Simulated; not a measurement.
Run report: GdCo2B2, single-point calculation

- system: GdCo2B2 (I4/mmm, 5 atoms in the cell)
- method: DFT, PBE, plane waves, PAW

The structure was built on a prototype by a generator; it need not be a known phase. The run did not end well. Figures and captions count atoms from 1; the log counts them from 0 in places.

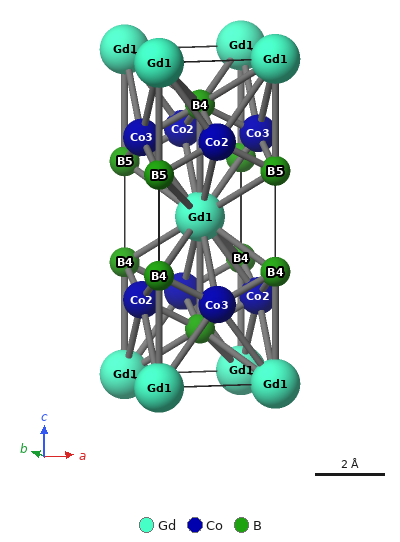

*The input geometry (ball-and-stick view of the cell 2 times as large as that of the calculation, set on its symmetry axes, seen slightly off an axis; atoms are numbered from 1 in the order of the input).*

**The input**
```yaml
crystal:
  lattice:
    - [-1.7777391855, 1.7777391855, 4.7929263483]
    - [1.7777391855, -1.7777391855, 4.7929263483]
    - [1.7777391855, 1.7777391855, -4.7929263483]
  atoms:
    - { symbol: Gd, position: [0.0, 0.0, 0.0], spin: 7.0 }
    - { symbol: Co, position: [0.75, 0.25, 0.5], spin: 1.5 }
    - { symbol: Co, position: [0.25, 0.75, 0.5], spin: 1.5 }
    - { symbol: B, position: [0.3446300706, 0.3446300706, 0.0] }
    - { symbol: B, position: [0.6553699294, 0.6553699294, 0.0] }
  symmetry: { detect: false }
basis:
  ecutwfc: 420
  ecutrho_ratio: 4
kpoints:
  mp_grid: { grid: [12, 12, 12] }
hamiltonian:
  xc: pbe
scf:
  occupations: { method: gaussian, width: 0.05 }
output:
  forces: true
  stress: true
magnetization:
  spin_polarized: true
```

Launched with:
```bash
dft run input.yaml --threads 4 --pin off --max-ram 8192MiB --backend cpu --events-out ev --progress --plain --runs-dir out
```

**Log**
```
basis.fft_grid_basis auto: the FFT boxes are laid along the combinations [[1, 0, 1], [0, 1, 1], [0, 0, 1]] of the cell's own vectors, 3.555, 3.555 and 5.412 Å long. The dense box has 24×24×40 points. Along the cell's own vectors, as sized, it would have 40×40×40, 2.78 times as many. Of the 16 symmetry operations that the crystal satisfies within crystal.symmetry.tolerance (time reversal apart; of a slab, those that keep its plane) the dense box along the cell's own vectors carries 16, and the one as laid loses 12 of those. basis.fft_grid_basis: typed keeps the cell's own vectors: state it where this run's energies or levels are differenced outside the engine with another run's, or held beside a run that keeps those vectors.
Engine: dft, aarch64-unknown-linux-gnu
Pseudopotentials: kind: paw
Pseudopotential: Gd, paw, valence charge 18, recommended cutoff 420 eV (normal), Gd.paw
Pseudopotential: Co, paw, valence charge 17, recommended cutoff 420 eV (normal), Co.paw
Pseudopotential: B, paw, valence charge 3, recommended cutoff 420 eV (normal), B.paw
Functional definition: PBE
  parameter kappa = 0.804
  parameter beta = 0.06672455060314922
  exchange = pbe_x(kappa = kappa, mu = beta*pi^2/3)
  correlation = pbe_c(beta = beta)
Crystal: 5 atoms, lattice volume = 60.589 Å³
Basis set: ecut = 420 eV, 1161 PW (Γ), FFT grids on a1+a3, a2+a3, a3, exchange–correlation on 48×48×80 points (8 copies of the dense FFT grid, shifted against one another)
Bands: 41, of which v1, the nominal top of the filled ones, is band 29 counted from 1 (28 counted from 0)
Symmetry: 1 space group operations
k-points: 868 of 1728 (time reversal used)
Non-local potential: Gd, projectors of the file, l = 0: 3, l = 1: 2, l = 2: 2, l = 3: 3
Non-local potential: Co, projectors of the file, l = 0: 3, l = 1: 2, l = 2: 3, l = 3: 1
Non-local potential: B, projectors of the file, l = 0: 2, l = 1: 2, l = 2: 1
PAW form: soft (Blöchl's): semilocal exchange-correlation on the pseudo side does not see the compensation charge
PAW one-centre angular grid: Gd, 590 points (default); XC on 64 Gauss nodes
PAW one-centre angular grid: Co, 590 points (default); XC on 64 Gauss nodes
PAW one-centre angular grid: B, 110 points (default); XC on 64 Gauss nodes
Initial density: superposition of atomic densities (chi_scale 0.1, normalization cell, long waves kept (reshape's long-wave potential 0.00 eV rms))
Starting moments: Σ|m| = 10 μB on 3 of 5 sites
Initial wavefunctions: pseudopotential atomic-orbital guess
Functional: x = pbe(κ = 0.804, μ = 0.2195149727645171), c = pbe(β = 0.06672455060314922)
SCF iter   1: F=—  HF=-19906.115386 eV  |F-HF|=—  |Δ(HF+E_count)|=         —  Δρ=2.37e-1 (↑2.37e-1 ↓6.72e-2)  dr2=3.74e1  dr2_m=4.92e0  M=7.426 μB ∫|m|=7.708 μB  β_m=0.30  ethr=3.10e-3  ⟨swp⟩=6.0  Hψ=260085  notcnv=0  defer=167
Mixer restart at iter 1: flushing history
preconditioner: auto → Kerker (q_TF=auto, 2.709 Å⁻¹)  [metal: Δε(μ)=0.001 eV  Ē_g=9.146 eV  σ=0.050 eV  W_gap=0.02  n_scr=24 (ndim 8)  ℏωp=30.2 eV  f_vac=0.000  D(μ)=4.21/eV (n_scr^D=36)]
spin=Collinear: Kerker preconditioning applied to the charge; magnetization (m = ρ↑ − ρ↓) channel mixes plain (no charge-response kernel on spin).
SCF iter   2: F=—  HF=-19895.657217 eV  |F-HF|=—  |Δ(HF+E_count)|=    1.05e1  Δρ=8.78e-2 (↑8.78e-2 ↓8.19e-2)  dr2=1.12e0  dr2_m=3.72e0  M=7.120 μB ∫|m|=7.355 μB  β_m=0.35  ethr=3.10e-3  ⟨swp⟩=3.0  Hψ=172141  notcnv=0  defer=6138
SCF iter   3: F=—  HF=-19896.466519 eV  |F-HF|=—  |Δ(HF+E_count)|=   8.09e-1  Δρ=7.14e-2 (↑4.70e-2 ↓7.14e-2)  dr2=6.19e-1  dr2_m=1.83e0  M=7.028 μB ∫|m|=7.231 μB  β_m=0.67  ethr=1.93e-3  ⟨swp⟩=2.1  Hψ=122246  notcnv=0  defer=6390
SCF iter   4: F=—  HF=-19898.862619 eV  |F-HF|=—  |Δ(HF+E_count)|=    2.40e0  Δρ=6.05e-2 (↑1.98e-2 ↓6.05e-2)  dr2=3.19e0  dr2_m=2.49e-1  M=6.994 μB ∫|m|=7.132 μB  β_m=0.73  ethr=1.07e-3  ⟨swp⟩=2.3  Hψ=118085  notcnv=0  defer=6392
SCF iter   5: F=—  HF=-19899.130693 eV  |F-HF|=—  |Δ(HF+E_count)|=   2.68e-1  Δρ=1.08e-2 (↑1.08e-2 ↓8.52e-3)  dr2=1.12e-1  dr2_m=4.32e-2  M=6.993 μB ∫|m|=7.127 μB  β_m=0.86  ethr=1.07e-3  ⟨swp⟩=3.0  Hψ=163016  notcnv=0  defer=6867
SCF iter   6: F=—  HF=-19899.097009 eV  |F-HF|=—  |Δ(HF+E_count)|=   3.37e-2  Δρ=9.38e-3 (↑9.38e-3 ↓8.99e-3)  dr2=1.25e-1  dr2_m=2.47e-3  M=6.999 μB ∫|m|=7.187 μB  β_m=0.74  ethr=1.93e-4  ⟨swp⟩=2.8  Hψ=131421  notcnv=0  defer=6867
SCF iter   7: F=—  HF=-19899.087133 eV  |F-HF|=—  |Δ(HF+E_count)|=   9.88e-3  Δρ=2.86e-3 (↑2.65e-3 ↓2.86e-3)  dr2=2.79e-3  dr2_m=3.46e-3  M=6.997 μB ∫|m|=7.194 μB  β_m=0.79  ethr=1.93e-4  ⟨swp⟩=2.8  Hψ=127187  notcnv=0  defer=6867
SCF iter   8: F=—  HF=-19899.092648 eV  |F-HF|=—  |Δ(HF+E_count)|=   5.51e-3  Δρ=1.31e-3 (↑3.69e-4 ↓1.31e-3)  dr2=2.16e-3  dr2_m=1.65e-4  M=6.996 μB ∫|m|=7.173 μB  β_m=0.90  ethr=4.82e-6  ⟨swp⟩=2.0  Hψ=135790  notcnv=0  defer=6843
```

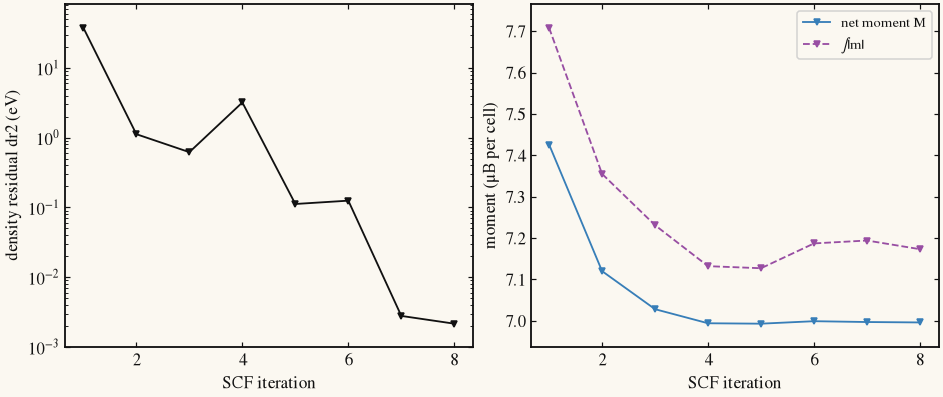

*Convergence of the self-consistent field: density residual dr2 and magnetic moment against the SCF iteration.*

The run ended after 8 iterations. The net moment goes from 7.4 to 7.0 μB per cell.

```
Error: SIGTERM received: cancelled by the caller after 8 completed SCF iterations
```

**Outcome**

| quantity | value |
| --- | --- |
| outcome | stopped at the time limit |
| space group (tolerance 0.01 Å) | I4/mmm (139) |
| hardware | 4 threads of Arm Neoverse V2, 24 GiB of memory available, shared host |
| wall time | 87 s (CPU time 5.7 min) |
| peak memory | 2.8 GiB |

**Diagnosis**

Settings chosen away from the usual ones: crystal.symmetry = {"detect": false}. The run was cut off by its time limit, so the output is incomplete. Warnings of the run: cancelled by the caller after 8 completed SCF iterations.
